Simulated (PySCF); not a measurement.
# C3H3Cl2FGe: core binding energies at several levels of theory, part 3 of 4

PySCF 2.14.0. Atoms count from 0.

### Step 6. X-ray photoelectron lines: HF, X2C

Job settings and geometry (Å):

```
{"job": {"kind": "xps", "xc": "HF"}, "charge": 0, "multiplicity": 1}
F      2.701566    -0.953881    -0.850855
C      2.219706    -0.045570     0.008041
Cl     2.805530    -0.462427     1.639511
Cl     2.852409     1.552186    -0.465779
C      0.766538    -0.030149    -0.009715
C     -0.448861    -0.025945    -0.035112
Ge    -2.355759    -0.016492    -0.070098
H     -2.853127     0.292582     1.347145
H     -2.827730    -1.402535    -0.525661
H     -2.809593     1.065686    -1.057252
```

With the program's defaults for keys left out, this is: delta-SCF UKS HF, pcX-2 on the ionised atom, pcseg-1 elsewhere, spin-free X2C.

The log of the run:

```text
ground state, core basis on atom 0 (F), 165 functions
  cycle   1  E = -3228.37580918  |g| = 9.07e-01
  cycle   2  E = -3228.48881969  |g| = 7.21e-01
  cycle   3  E = -3228.59545695  |g| = 1.00e-01
  cycle   4  E = -3228.59848212  |g| = 5.59e-02
  cycle   5  E = -3228.59946001  |g| = 8.10e-03
  cycle   6  E = -3228.59949676  |g| = 2.88e-03
  cycle   7  E = -3228.59950134  |g| = 1.03e-03
  cycle   8  E = -3228.59950187  |g| = 3.16e-04
  E(ground) = -3228.59950187 Eh
hole in F 1s of atom 0
  cycle   1  E = -3202.22650153  |g| = 2.56e+00
  cycle   2  E = -3202.87700350  |g| = 1.20e+00
  cycle   3  E = -3203.12887062  |g| = 1.13e-01
  cycle   4  E = -3203.13209325  |g| = 6.33e-02
  cycle   5  E = -3203.13396372  |g| = 1.48e-02
  cycle   6  E = -3203.13414893  |g| = 5.94e-03
  cycle   7  E = -3203.13418245  |g| = 2.38e-03
  cycle   8  E = -3203.13419075  |g| = 1.14e-03
  cycle   9  E = -3203.13419486  |g| = 7.82e-04
  cycle  10  E = -3203.13419752  |g| = 6.29e-04
  cycle  11  E = -3203.13420002  |g| = 5.34e-04
  cycle  12  E = -3203.13420224  |g| = 4.76e-04
  E(ion) = -3203.13420224 Eh   <S^2> = 0.7629   hole on atom = 1.000   binding energy = 692.946 eV
ground state, core basis on atom 1 (C), 165 functions
  cycle   1  E = -3228.55763943  |g| = 7.02e-02
  cycle   2  E = -3228.55813314  |g| = 4.44e-02
  cycle   3  E = -3228.55844742  |g| = 5.50e-03
  cycle   4  E = -3228.55845369  |g| = 3.17e-03
  cycle   5  E = -3228.55845619  |g| = 5.07e-04
  cycle   6  E = -3228.55845635  |g| = 1.20e-04
  E(ground) = -3228.55845635 Eh
hole in C 1s of atom 1
  cycle   1  E = -3217.05773664  |g| = 1.50e+00
  cycle   2  E = -3217.15225995  |g| = 1.17e+00
  cycle   3  E = -3217.61190156  |g| = 2.24e-01
  cycle   4  E = -3217.63361342  |g| = 7.36e-02
  cycle   5  E = -3217.63676231  |g| = 2.95e-02
  cycle   6  E = -3217.63797613  |g| = 1.94e-02
  cycle   7  E = -3217.63919145  |g| = 1.39e-02
  cycle   8  E = -3217.64008182  |g| = 8.56e-03
  cycle   9  E = -3217.64051074  |g| = 5.42e-03
  cycle  10  E = -3217.64064039  |g| = 4.92e-03
  cycle  11  E = -3217.64078515  |g| = 4.63e-03
  cycle  12  E = -3217.64101973  |g| = 4.17e-03
  cycle  13  E = -3217.64144767  |g| = 2.83e-03
  cycle  14  E = -3217.64161017  |g| = 1.14e-03
  cycle  15  E = -3217.64161710  |g| = 7.14e-04
  cycle  16  E = -3217.64162121  |g| = 5.00e-04
  cycle  17  E = -3217.64162169  |g| = 3.35e-04
  E(ion) = -3217.64162169 Eh   <S^2> = 1.0261   hole on atom = 1.000   binding energy = 297.062 eV
ground state, core basis on atom 2 (Cl), 176 functions
  cycle   1  E = -3228.72902898  |g| = 1.17e-01
  cycle   2  E = -3228.72928570  |g| = 1.32e-02
  cycle   3  E = -3228.72930154  |g| = 6.67e-03
  cycle   4  E = -3228.72931044  |g| = 2.23e-03
  cycle   5  E = -3228.72931184  |g| = 6.38e-04
  cycle   6  E = -3228.72931205  |g| = 2.11e-04
  E(ground) = -3228.72931205 Eh
hole in Cl 1s of atom 2
  cycle   1  E = -3123.48830345  |g| = 5.42e+00
  cycle   2  E = -3124.58177453  |g| = 1.16e+00
  cycle   3  E = -3124.70856362  |g| = 1.28e-01
  cycle   4  E = -3124.71251677  |g| = 4.42e-02
  cycle   5  E = -3124.71333004  |g| = 1.28e-02
  cycle   6  E = -3124.71344056  |g| = 4.52e-03
  cycle   7  E = -3124.71346690  |g| = 1.94e-03
  cycle   8  E = -3124.71347299  |g| = 9.66e-04
  cycle   9  E = -3124.71347551  |g| = 5.84e-04
  cycle  10  E = -3124.71347693  |g| = 3.87e-04
  E(ion) = -3124.71347693 Eh   <S^2> = 0.7533   hole on atom = 1.000   binding energy = 2830.415 eV
hole in Cl 2p of atom 2
  cycle   1  E = -3220.67010877  |g| = 1.63e+00
  cycle   2  E = -3221.07079233  |g| = 5.72e-01
  cycle   3  E = -3221.12588628  |g| = 5.26e-02
  cycle   4  E = -3221.12709635  |g| = 3.81e-02
  cycle   5  E = -3221.12782959  |g| = 1.11e-02
  cycle   6  E = -3221.12801003  |g| = 5.99e-03
  cycle   7  E = -3221.12807687  |g| = 3.00e-03
  cycle   8  E = -3221.12809741  |g| = 1.73e-03
  cycle   9  E = -3221.12810789  |g| = 1.10e-03
  cycle  10  E = -3221.12811289  |g| = 9.41e-04
  cycle  11  E = -3221.12811719  |g| = 8.78e-04
  cycle  12  E = -3221.12812552  |g| = 7.76e-04
  cycle  13  E = -3221.12813655  |g| = 6.57e-04
  cycle  14  E = -3221.12814361  |g| = 5.70e-04
  cycle  15  E = -3221.12814938  |g| = 4.79e-04
  E(ion) = -3221.12814938 Eh   <S^2> = 0.7720   hole on atom = 1.001   binding energy = 206.838 eV
  2p3/2 = 206.272 eV   2p1/2 = 207.877 eV
ground state, core basis on atom 4 (C), 165 functions
  cycle   1  E = -3228.55055221  |g| = 3.66e-02
  cycle   2  E = -3228.55078527  |g| = 8.67e-03
  cycle   3  E = -3228.55080192  |g| = 6.13e-03
  cycle   4  E = -3228.55081121  |g| = 1.24e-03
  cycle   5  E = -3228.55081186  |g| = 4.50e-04
  E(ground) = -3228.55081186 Eh
hole in C 1s of atom 4
  cycle   1  E = -3217.27436395  |g| = 1.50e+00
  cycle   2  E = -3217.48320320  |g| = 1.02e+00
  cycle   3  E = -3217.82616152  |g| = 2.35e-01
  cycle   4  E = -3217.84945780  |g| = 6.71e-02
  cycle   5  E = -3217.85240382  |g| = 2.80e-02
  cycle   6  E = -3217.85418526  |g| = 2.51e-02
  cycle   7  E = -3217.85657524  |g| = 2.26e-02
  cycle   8  E = -3217.86186228  |g| = 1.71e-02
  cycle   9  E = -3217.86366417  |g| = 7.08e-03
  cycle  10  E = -3217.86364062  |g| = 4.23e-03
  cycle  11  E = -3217.86370675  |g| = 1.11e-03
  cycle  12  E = -3217.86370795  |g| = 7.73e-04
  cycle  13  E = -3217.86370969  |g| = 4.68e-04
  E(ion) = -3217.86370969 Eh   <S^2> = 1.1929   hole on atom = 1.000   binding energy = 290.811 eV
ground state, core basis on atom 5 (C), 165 functions
  cycle   1  E = -3228.55082050  |g| = 3.14e-02
  cycle   2  E = -3228.55092580  |g| = 1.49e-02
  cycle   3  E = -3228.55096862  |g| = 7.14e-03
  cycle   4  E = -3228.55098055  |g| = 4.87e-04
  E(ground) = -3228.55098055 Eh
hole in C 1s of atom 5
  cycle   1  E = -3217.28120444  |g| = 1.50e+00
  cycle   2  E = -3217.47949358  |g| = 1.03e+00
  cycle   3  E = -3217.83851859  |g| = 2.37e-01
  cycle   4  E = -3217.86197002  |g| = 7.11e-02
  cycle   5  E = -3217.86523682  |g| = 2.93e-02
  cycle   6  E = -3217.86690728  |g| = 2.64e-02
  cycle   7  E = -3217.86938794  |g| = 2.47e-02
  cycle   8  E = -3217.87460768  |g| = 2.07e-02
  cycle   9  E = -3217.87834688  |g| = 1.82e-02
  cycle  10  E = -3217.87862648  |g| = 8.55e-03
  cycle  11  E = -3217.87900197  |g| = 1.43e-03
  cycle  12  E = -3217.87899864  |g| = 1.40e-03
  cycle  13  E = -3217.87900694  |g| = 3.38e-04
  E(ion) = -3217.87900694 Eh   <S^2> = 1.2640   hole on atom = 1.000   binding energy = 290.399 eV
```

Wall time 81 s (1 thread of Arm Neoverse V1, shared host); peak memory 0.67 GiB.

The holes in one table. −ε is the ground-state orbital energy:

```tsv
hole	stands for	environment	ΔSCF (eV; 2p as the shell's mean)	−ε (eV)	⟨S²⟩
F1s on F0	F0	fluorine on an sp3 carbon	692.95	717.7	0.763
C1s on C1	C1	propargylic fully substituted sp3 carbon bonded to 2 Cl and F	297.06 (doubtful)	313.0	1.026
Cl1s on Cl2	Cl2, Cl3	chlorine bonded to C	2830.42	2863.8	0.753
Cl2p on Cl2	Cl2, Cl3	chlorine bonded to C	206.81	219.3	0.772
C1s on C4	C4	alkyne carbon	290.81 (doubtful)	306.8	1.193
C1s on C5	C5	alkyne carbon	290.40 (doubtful)	306.7	1.264
```

Each hole run stands for the others of its class of like atoms.

Doubtful: the ion did not converge, its hole moved, or its ⟨S²⟩ is well above 0.75.

With the spin-orbit splitting: Cl2 2p3/2 206.27, 2p1/2 207.88 eV. The table gives each 2p level as the mean over the whole 2p shell (two parts 2p3/2, one part 2p1/2), which differs a little from the single hole in the log.

### Step 7. Core-electron binding energies: SCAN, X2C

The job, as its differences from that of step 6:

```diff
@@ -1,2 +1,2 @@
-{"job": {"kind": "xps", "xc": "HF"}, "charge": 0, "multiplicity": 1}
+{"job": {"kind": "xps", "basis": "pcX-1"}, "charge": 0, "multiplicity": 1}
 F      2.701566    -0.953881    -0.850855
```

With the program's defaults for keys left out, this is: delta-SCF UKS SCAN, pcX-1 on the ionised atom, pcseg-1 elsewhere, spin-free X2C.

The log of the run:

```text
ground state, core basis on atom 0 (F), 144 functions
  cycle   1  E = -3232.69209533  |g| = 7.62e-01
  cycle   2  E = -3232.36372774  |g| = 1.50e+00
  cycle   3  E = -3232.77735756  |g| = 3.28e-01
  cycle   4  E = -3232.80378921  |g| = 1.23e-01
  cycle   5  E = -3232.80743488  |g| = 3.27e-02
  cycle   6  E = -3232.80768907  |g| = 8.11e-03
  cycle   7  E = -3232.80770316  |g| = 2.09e-03
  cycle   8  E = -3232.80770079  |g| = 8.19e-04
  cycle   9  E = -3232.80770225  |g| = 4.77e-04
  E(ground) = -3232.94901718 Eh
hole in F 1s of atom 0
  cycle   1  E = -3206.41332834  |g| = 2.58e+00
  cycle   2  E = -3205.10169810  |g| = 2.58e+00
  cycle   3  E = -3206.44004118  |g| = 1.22e+00
  cycle   4  E = -3206.96902680  |g| = 8.11e-01
  cycle   5  E = -3207.27357983  |g| = 2.58e-01
  cycle   6  E = -3207.29972805  |g| = 1.26e-01
  cycle   7  E = -3207.30870683  |g| = 2.65e-02
  cycle   8  E = -3207.30917395  |g| = 6.59e-03
  cycle   9  E = -3207.30919869  |g| = 2.17e-03
  cycle  10  E = -3207.30920196  |g| = 5.88e-04
  cycle  11  E = -3207.30920033  |g| = 2.84e-04
  E(ion) = -3207.45366066 Eh   <S^2> = 0.7573   hole on atom = 1.000   binding energy = 693.764 eV
ground state, core basis on atom 1 (C), 144 functions
  cycle   1  E = -3232.81154652  |g| = 3.21e-02
  cycle   2  E = -3232.81140647  |g| = 3.81e-02
  cycle   3  E = -3232.81167999  |g| = 9.52e-03
  cycle   4  E = -3232.81169654  |g| = 4.25e-03
  cycle   5  E = -3232.81169807  |g| = 2.97e-03
  cycle   6  E = -3232.81170233  |g| = 3.97e-04
  E(ground) = -3232.94955796 Eh
hole in C 1s of atom 1
  cycle   1  E = -3221.32914930  |g| = 1.52e+00
  cycle   2  E = -3213.12660963  |g| = 3.73e+00
  cycle   3  E = -3221.39063647  |g| = 8.84e-01
  cycle   4  E = -3221.52158724  |g| = 8.56e-01
  cycle   5  E = -3221.88957134  |g| = 1.82e-01
  cycle   6  E = -3221.90328289  |g| = 1.11e-01
  cycle   7  E = -3221.90809707  |g| = 3.56e-02
  cycle   8  E = -3221.90870951  |g| = 1.04e-02
  cycle   9  E = -3221.90879030  |g| = 4.70e-03
  cycle  10  E = -3221.90882705  |g| = 2.41e-03
  cycle  11  E = -3221.90883974  |g| = 1.56e-03
  cycle  12  E = -3221.90884772  |g| = 1.08e-03
  cycle  13  E = -3221.90885091  |g| = 7.74e-04
  cycle  14  E = -3221.90885190  |g| = 3.95e-04
  E(ion) = -3222.04171861 Eh   <S^2> = 0.7910   hole on atom = 1.000   binding energy = 296.817 eV
ground state, core basis on atom 2 (Cl), 156 functions
  cycle   1  E = -3232.98865392  |g| = 3.15e-01
  cycle   2  E = -3232.98862873  |g| = 4.52e-02
  cycle   3  E = -3232.98779172  |g| = 7.13e-02
  cycle   4  E = -3232.98875936  |g| = 2.40e-02
  cycle   5  E = -3232.98887573  |g| = 1.08e-02
  cycle   6  E = -3232.98890440  |g| = 1.05e-03
  cycle   7  E = -3232.98890616  |g| = 2.07e-04
  E(ground) = -3233.11548350 Eh
hole in Cl 1s of atom 2
  cycle   1  E = -3127.76208107  |g| = 5.47e+00
  cycle   2  E = -3127.16420556  |g| = 2.39e+00
  cycle   3  E = -3114.78424152  |g| = 3.78e+00
  cycle   4  E = -3128.84730955  |g| = 5.76e-01
  cycle   5  E = -3128.85778130  |g| = 5.51e-01
  cycle   6  E = -3129.00240981  |g| = 1.43e-01
  cycle   7  E = -3129.00850310  |g| = 9.87e-02
  cycle   8  E = -3129.01333502  |g| = 2.22e-02
  cycle   9  E = -3129.01357294  |g| = 8.55e-03
  cycle  10  E = -3129.01362155  |g| = 2.17e-03
  cycle  11  E = -3129.01362697  |g| = 7.31e-04
  cycle  12  E = -3129.01362803  |g| = 3.85e-04
  E(ion) = -3129.14707553 Eh   <S^2> = 0.7533   hole on atom = 1.000   binding energy = 2829.124 eV
hole in Cl 2p of atom 2
  cycle   1  E = -3224.89484089  |g| = 1.70e+00
  cycle   2  E = -3223.83459022  |g| = 1.63e+00
  cycle   3  E = -3224.64785619  |g| = 1.08e+00
  cycle   4  E = -3225.27374061  |g| = 4.14e-01
  cycle   5  E = -3225.34372116  |g| = 1.85e-01
  cycle   6  E = -3225.35802514  |g| = 1.02e-01
  cycle   7  E = -3225.36398370  |g| = 2.23e-02
  cycle   8  E = -3225.36425428  |g| = 8.08e-03
  cycle   9  E = -3225.36428374  |g| = 2.99e-03
  cycle  10  E = -3225.36428469  |g| = 1.19e-03
  cycle  11  E = -3225.36428789  |g| = 4.19e-04
  E(ion) = -3225.49886876 Eh   <S^2> = 0.7527   hole on atom = 1.001   binding energy = 207.259 eV
  2p3/2 = 206.637 eV   2p1/2 = 208.281 eV
ground state, core basis on atom 4 (C), 144 functions
  cycle   1  E = -3232.81134418  |g| = 3.71e-02
  cycle   2  E = -3232.80966364  |g| = 8.74e-02
  cycle   3  E = -3232.81155664  |g| = 1.81e-02
  cycle   4  E = -3232.81162713  |g| = 5.81e-03
  cycle   5  E = -3232.81163894  |g| = 1.51e-03
  cycle   6  E = -3232.81163929  |g| = 2.92e-04
  E(ground) = -3232.95206446 Eh
hole in C 1s of atom 4
  cycle   1  E = -3221.52978783  |g| = 1.52e+00
  cycle   2  E = -3219.05168643  |g| = 2.53e+00
  cycle   3  E = -3221.94573685  |g| = 4.99e-01
  cycle   4  E = -3221.98877673  |g| = 4.76e-01
  cycle   5  E = -3222.09084256  |g| = 2.12e-01
  cycle   6  E = -3222.11133970  |g| = 6.63e-02
  cycle   7  E = -3222.11363308  |g| = 2.00e-02
  cycle   8  E = -3222.11406067  |g| = 8.44e-03
  cycle   9  E = -3222.11427523  |g| = 5.62e-03
  cycle  10  E = -3222.11438723  |g| = 2.58e-03
  cycle  11  E = -3222.11439186  |g| = 2.26e-03
  cycle  12  E = -3222.11439883  |g| = 8.02e-04
  cycle  13  E = -3222.11439741  |g| = 1.58e-04
  E(ion) = -3222.25262801 Eh   <S^2> = 0.8439   hole on atom = 1.000   binding energy = 291.146 eV
ground state, core basis on atom 5 (C), 144 functions
  cycle   1  E = -3232.81100854  |g| = 6.49e-02
  cycle   2  E = -3232.80240806  |g| = 1.92e-01
  cycle   3  E = -3232.81195126  |g| = 1.18e-02
  cycle   4  E = -3232.81198740  |g| = 5.79e-03
  cycle   5  E = -3232.81199567  |g| = 1.41e-03
  cycle   6  E = -3232.81199383  |g| = 1.93e-04
  E(ground) = -3232.95162572 Eh
hole in C 1s of atom 5
  cycle   1  E = -3221.53264362  |g| = 1.51e+00
  cycle   2  E = -3217.46088880  |g| = 2.73e+00
  cycle   3  E = -3221.75008695  |g| = 7.53e-01
  cycle   4  E = -3221.83638524  |g| = 7.79e-01
  cycle   5  E = -3222.08287336  |g| = 2.89e-01
  cycle   6  E = -3222.12270495  |g| = 7.06e-02
  cycle   7  E = -3222.12455840  |g| = 3.37e-02
  cycle   8  E = -3222.12518464  |g| = 1.01e-02
  cycle   9  E = -3222.12541728  |g| = 6.85e-03
  cycle  10  E = -3222.12554369  |g| = 4.91e-03
  cycle  11  E = -3222.12558010  |g| = 2.82e-03
  cycle  12  E = -3222.12559073  |g| = 7.64e-04
  cycle  13  E = -3222.12558926  |g| = 2.94e-04
  E(ion) = -3222.26377609 Eh   <S^2> = 0.8480   hole on atom = 1.000   binding energy = 290.831 eV
```

Wall time 38 s (1 thread of Arm Neoverse V1, shared host); peak memory 0.49 GiB.

Binding energies by hole, beside the orbital energy of the ground state; the difference holds orbital relaxation and, for a density functional, its self-interaction error:

```tsv
hole	stands for	environment	ΔSCF (eV; 2p as the shell's mean)	−ε (eV)	⟨S²⟩
F1s on F0	F0	fluorine on an sp3 carbon	693.76	667.7	0.757
C1s on C1	C1	propargylic fully substituted sp3 carbon bonded to 2 Cl and F	296.82	280.1	0.791
Cl1s on Cl2	Cl2, Cl3	chlorine bonded to C	2829.12	2764.4	0.753
Cl2p on Cl2	Cl2, Cl3	chlorine bonded to C	207.19	194.2	0.753
C1s on C4	C4	alkyne carbon	291.15	274.6	0.844
C1s on C5	C5	alkyne carbon	290.83	274.5	0.848
```

Each hole run stands for the others of its class of like atoms.

With the spin-orbit splitting: Cl2 2p3/2 206.64, 2p1/2 208.28 eV. The table gives each 2p level as the mean over the whole 2p shell (two parts 2p3/2, one part 2p1/2), which differs a little from the single hole in the log.

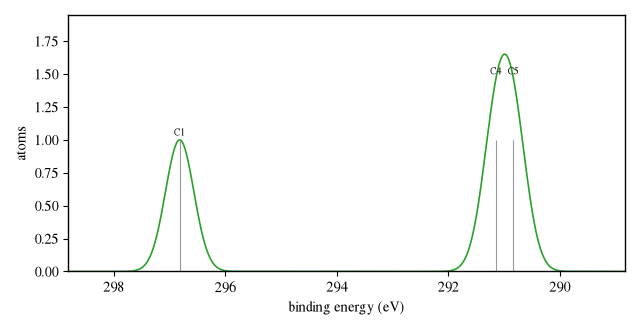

The C1s photoelectron lines, weighted by the number of atoms. Lines are broadened to a width of 0.60 eV (Gaussian).

(Part 3 of 4 ends here.)
